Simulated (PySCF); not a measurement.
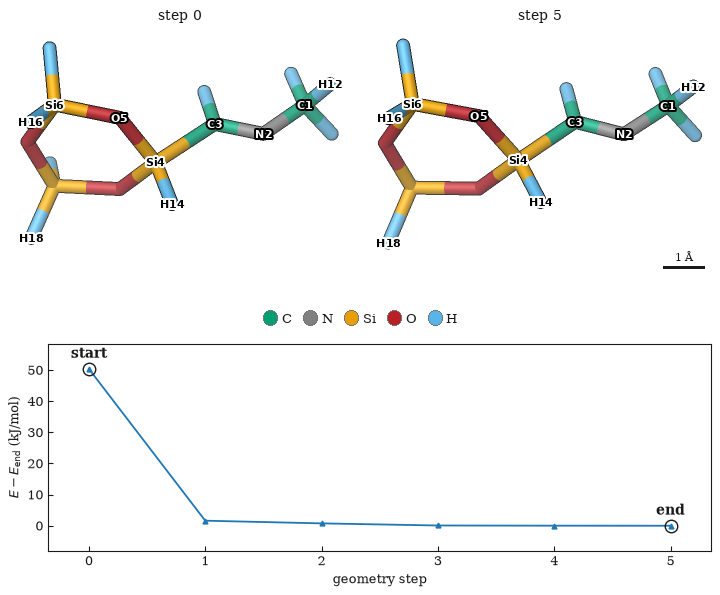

First and last geometry of a relaxation of C2H9NO3Si3, with the history of the run. The picture is a stick view, seen from a free direction.

The start comes from GFN2-xTB. Its atoms were then displaced at random by about 0.01 Å.

All numbers below come from PySCF 2.14.0, density-fitted response routines, PBE0-D3(BJ)/def2-SVP geometry optimisation, gas phase. 

> What do the curves and the structures tell?

It converged. After 5 geometry steps the energy has fallen by 50.4 kJ/mol. An H atom moves most after the best rigid fit: 0.28 Å. Largest moves by element: H 0.28 Å, Si 0.12 Å, C 0.11 Å, O 0.08 Å, N 0.02 Å. Some distances before and after: O–Si 1.605 → 1.667 Å, H–Si 1.430 → 1.486 Å, C–Si 1.927 → 1.873 Å, H–Si 1.450 → 1.486 Å. Among the angles between lasting bonds that change: H–Si–H 120.2° → 111.3°, C–Si–H 115.3° → 110.8°, N–C–Si 122.2° → 117.8°.

Time and hardware: the PBE0-D3(BJ)/def2-SVP geometry optimisation behind this (18 atoms in its input) took 3 min of wall time on one thread of Arm Neoverse N1, with a peak memory of 0.82 GiB. The host was shared, so the time is rough.
